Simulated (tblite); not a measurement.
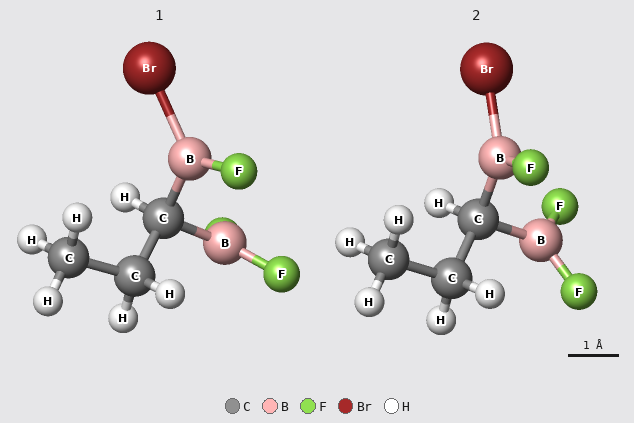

Two geometries of C3H6B2BrF3, drawn at one scale. One is the start of a relaxation, the other its converged end. The picture is a ball-and-stick view, seen from a free direction.

Theory: GFN2-xTB geometry optimisation, gas phase (tblite). 

Question: Which one is relaxed?

Answer: Structure 2 is the relaxed one. The energy falls by 1.141 eV in 89 geometry steps. The atom that moves furthest after the best rigid fit is an F atom (0.81 Å). Largest moves by element: F 0.81 Å, Br 0.57 Å, H 0.16 Å, B 0.15 Å, C 0.11 Å. Some distances before and after: B–F 1.455 → 1.316 Å, B–Br 1.998 → 1.871 Å, B–F 1.432 → 1.314 Å, C–H 1.121 → 1.091 Å. Among the angles between lasting bonds that change: F–B–F 119.2° → 114.4°, C–B–Br 119.7° → 123.3°, F–B–Br 119.7° → 116.2°. Groups turn about B–C by about 40°, B–C by about 20°. Cost: 0.68 s on 1 thread of Arm Neoverse V1, with other jobs on the host.
